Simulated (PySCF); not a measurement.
## NMR shielding calculation of C4H12Si2

- system: C4H12Si2, SMILES [SiH3]C[C@@H]1CC[SiH2]1
- method: GIAO PBE0/pcSseg-1 NMR shielding, non-relativistic, gas phase (PySCF 2.14.0)

The geometry comes from this level: GFN2-xTB. It belongs to a series of runs on one base structure; here: PBE0/pcSseg-1; damp 0.1. Figures and captions count atoms from 1; the log counts them from 0 in places.

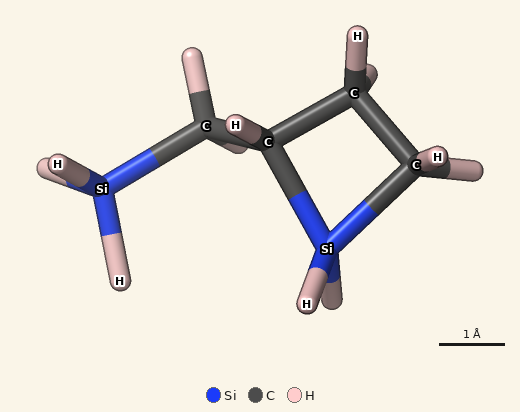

*The input geometry (stick view, seen at a tilt).*

Bond lengths as drawn: C–C 1.52 to 1.55 Å, C–H 1.09 to 1.10 Å, C–Si 1.90 to 1.92 Å and H–Si 1.46 to 1.47 Å.

**The input**
```
{"job": {"kind": "nmr", "xc": "PBE0", "basis": "pcSseg-1", "pop": false, "scf": {"damp": 0.1}}, "charge": 0, "multiplicity": 1}
Si     2.652955    -0.419444    -0.710280
C      0.884753    -1.067049    -0.472689
C     -0.064962    -0.034813     0.119791
C     -1.522976    -0.515189     0.312497
C     -2.279025     0.729011    -0.193990
Si    -0.671959     1.439192    -0.945641
H      3.488184    -1.489730    -1.260894
H      3.202117     0.006521     0.579649
H      2.641026     0.723282    -1.627826
H      0.907568    -1.946558     0.179345
H      0.487283    -1.409826    -1.431334
H      0.340934     0.301323     1.078353
H     -1.726785    -1.376101    -0.324499
H     -1.765970    -0.792936     1.338679
H     -3.106078     0.499675    -0.862116
H     -2.681617     1.320404     0.626228
H     -0.252526     2.784280    -0.554190
H     -0.541682     1.254277    -2.392259
```

The first line tells a small driver script what to run in PySCF; the rest is the geometry in Å.

Command:
```bash
OMP_NUM_THREADS=1 python <driver script> task.json out
```

**Log**
```
final grid: 133152 points
cycle   1  E = -738.0629026005  dE =  3.547e-01  |g| = 4.347e-01  |ddm| = 3.692e+00
cycle   2  E = -738.0225309892  dE =  4.037e-02  |g| = 5.769e-01  |ddm| = 1.000e+00
cycle   3  E = -738.1141633142  dE = -9.163e-02  |g| = 4.467e-02  |ddm| = 6.562e-01
cycle   4  E = -738.1145782336  dE = -4.149e-04  |g| = 2.215e-02  |ddm| = 6.881e-02
cycle   5  E = -738.1146926975  dE = -1.145e-04  |g| = 4.698e-03  |ddm| = 2.179e-02
cycle   6  E = -738.1146980740  dE = -5.376e-06  |g| = 5.899e-04  |ddm| = 5.029e-03
cycle   7  E = -738.1146981555  dE = -8.153e-08  |g| = 2.094e-04  |ddm| = 8.971e-04
cycle   8  E = -738.1146981663  dE = -1.081e-08  |g| = 6.404e-05  |ddm| = 2.622e-04
cycle   9  E = -738.1146981674  dE = -1.064e-09  |g| = 1.143e-05  |ddm| = 8.134e-05
cycle  10  E = -738.1146981674  dE = -3.615e-11  |g| = 2.603e-06  |ddm| = 1.856e-05
converged SCF energy = -738.1146981674

GIAO shielding tensors (ppm)
atom      isotropic    diamagn.    paramagn.     s11        s22        s33       span
  0 Si     424.716     879.340    -454.624    394.062    409.237    470.851     76.789
  1 C      168.955     248.895     -79.941    155.987    161.883    188.993     33.006
  2 C      159.431     251.821     -92.391    134.819    162.826    180.647     45.828
  3 C      151.364     249.399     -98.035    128.952    145.149    179.990     51.038
  4 C      181.645     254.351     -72.706    164.672    178.739    201.525     36.853
  5 Si     376.709     880.963    -504.253    336.421    369.200    424.507     88.086
  6 H       27.876      28.222      -0.346     24.422     25.344     33.863      9.441
  7 H       28.119      29.013      -0.894     24.724     26.314     33.319      8.595
  8 H       28.087      29.027      -0.939     24.526     27.432     32.304      7.778
  9 H       30.554      31.172      -0.617     25.693     29.043     36.926     11.233
 10 H       30.800      31.799      -0.999     26.632     30.418     35.350      8.718
 11 H       29.753      34.028      -4.275     25.615     30.790     32.853      7.238
 12 H       29.789      32.679      -2.890     25.992     30.008     33.367      7.375
 13 H       28.951      31.593      -2.641     24.791     27.276     34.788      9.997
 14 H       30.472      29.963       0.509     26.152     27.365     37.899     11.747
 15 H       30.298      30.650      -0.352     26.736     27.471     36.687      9.952
 16 H       26.864      30.002      -3.138     23.869     24.715     32.008      8.139
 17 H       27.164      30.361      -3.197     24.550     25.962     30.981      6.432
```

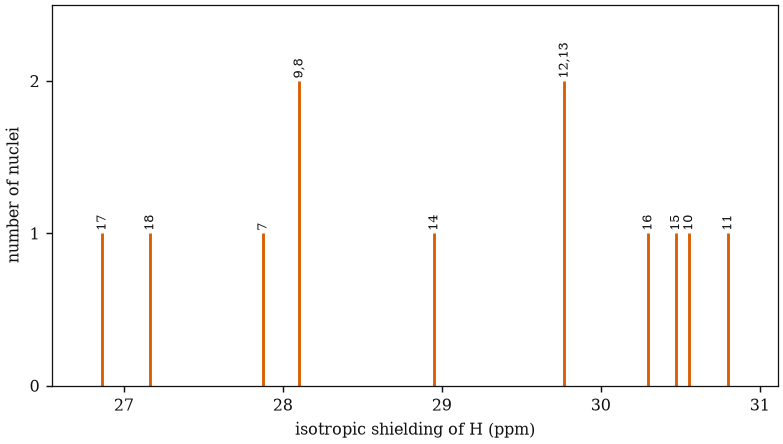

*Isotropic shieldings of the hydrogen nuclei in this fixed geometry, labelled by atom number; shielding grows to the right, so chemical shift grows to the left.*

The least shielded is H17 (26.9 ppm), the most shielded H11 (30.8 ppm).

**Summary**

```csv
quantity,value
outcome,converged
total energy,−738.114698 hartree
HOMO,−7.70 eV
LUMO,0.21 eV
dipole moment,0.74 D
"isotropic shielding, Si",376.7 to 424.7 ppm
"isotropic shielding, C",151.4 to 181.6 ppm
"isotropic shielding, H",26.9 to 30.8 ppm
hardware,"1 CPU thread, shared host"
wall time,63 s
peak memory,0.93 GiB
```

**Notes**

Settings chosen away from the usual ones: PBE0/pcSseg-1; damp 0.1.
